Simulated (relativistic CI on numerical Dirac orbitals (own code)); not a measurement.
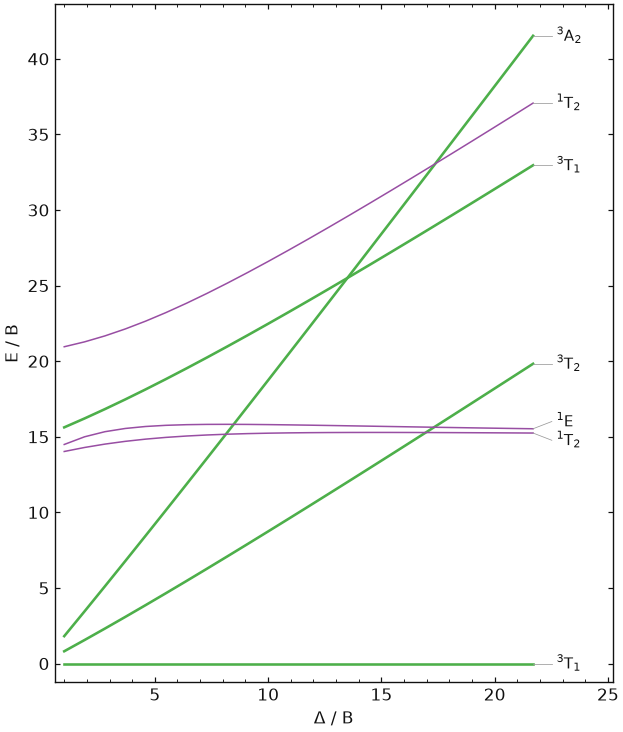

Term energies above the ground term against the cubic field splitting, with B = 590 cm⁻¹, C = 2,560 cm⁻¹. Parametric ligand-field model of a d shell (Racah B and C, crystal field, no spin-orbit coupling), computed by exact diagonalisation. Parity subscripts are left off.

> For which dⁿ configuration and site is this Tanabe–Sugano diagram drawn?

d⁸ in a tetrahedral field (d² in an octahedral field gives the same diagram). The ground term is ³T₁ over the whole range. At Δ/B = 11.8 the lowest spin-allowed transitions from ³T₁ go to ³T₂ at 6,140 cm⁻¹ (1630 nm), ³A₂ at 13,100 cm⁻¹ (763 nm) and ³T₁ at 14,200 cm⁻¹ (706 nm).
